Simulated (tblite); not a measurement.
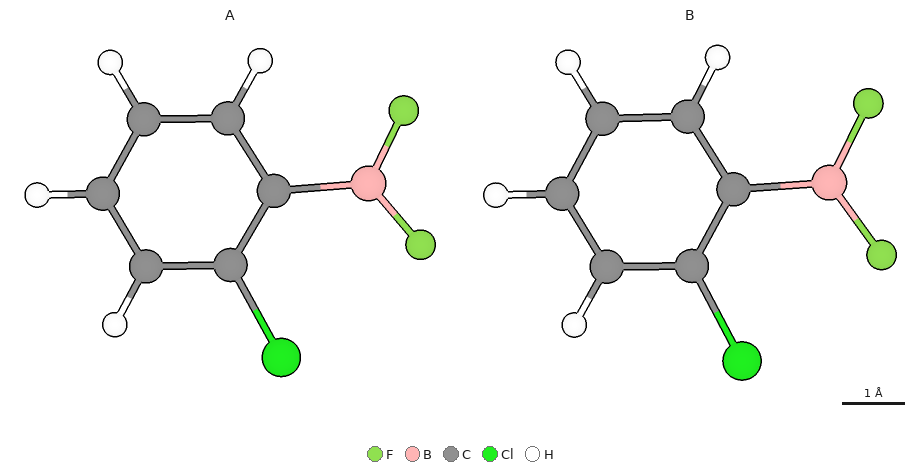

Two geometries of C$_{6}$H$_{4}$BClF$_{2}$, drawn at one scale. One is the start of a relaxation, the other its converged end. Style: ball-and-stick. Shown face on.

These are results of tblite, GFN2-xTB geometry optimisation, gas phase, not measurements. 

### Which one is relaxed?

Structure A is the relaxed one. The energy falls by 0.677 eV in 25 geometry steps. The atom that moves furthest after the best rigid fit is an F atom (0.17 Å). Largest moves by element: F 0.17 Å, H 0.07 Å, Cl 0.06 Å, C 0.03 Å, B 0.02 Å. Near-neighbour distances that change, for instance: B–F 1.459 → 1.316 Å, B–F 1.444 → 1.322 Å, C–Cl 1.754 → 1.722 Å, C–C 1.423 → 1.402 Å. Bond angles that change, for instance: F–B–F 117.5° → 113.4°, F–B–C 122.1° → 126.1°, C–C–Cl 123.4° → 120.5°. The run took 0.15 s on 1 thread of Arm Neoverse V2, on a shared host.
